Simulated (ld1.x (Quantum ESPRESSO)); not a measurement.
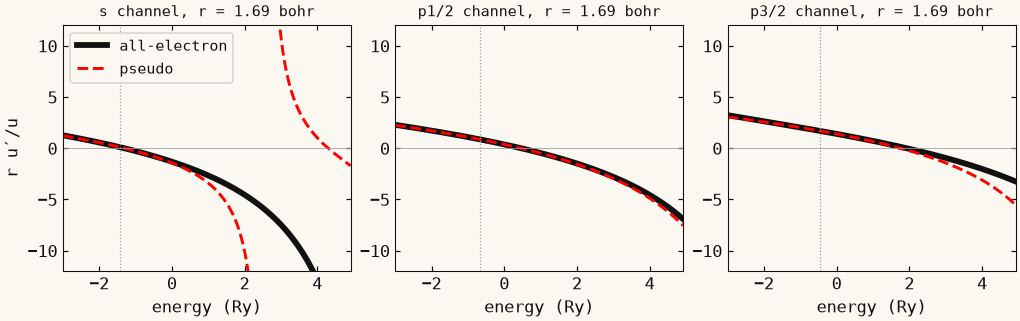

Logarithmic derivatives r u′/u at the test radius against energy, all-electron atom (solid) and pseudo-atom (dashed). Here u = r R(r). The dotted line marks the reference energy of the channel.

```json
{"Element": "astatine (At)", "Generator": "ld1.x (Quantum ESPRESSO) 7.5", "Type": "norm-conserving Troullier–Martins (Kleinman–Bylander form)", "Functional": "LDA (PZ)", "Relativity": "fully relativistic", "Frozen core": "[Xe] 4f14 5d10", "Valence charge": "7", "Reference configuration": "6s2 6p5", "Partial waves": "6p (bound): rc 1.55 bohr; 6s (bound): rc 1.45 bohr", "Local potential": "the s channel", "Core correction": "none"}
```

**At which energies does the logarithmic derivative pass through zero?**

s: all-electron -1.3 Ry, pseudo -1.3 and 4.3 Ry; p1/2: all-electron 0.5 Ry, pseudo 0.5 Ry; p3/2: all-electron 1.9 Ry, pseudo 1.7 Ry.

**Where are the poles, the energies at which the radial function vanishes at the test radius?**

s: all-electron at no energy in the range, pseudo at 2.6 Ry; p1/2: all-electron at no energy in the range, pseudo at no energy in the range; p3/2: all-electron at no energy in the range, pseudo at no energy in the range.

The potential isn't sound: its ghost test gives ghost states below the valence levels: p1/2 at -464.2 eV, p3/2 at -225.9 eV.

The run behind this took 2 s on one thread (processor not recorded).
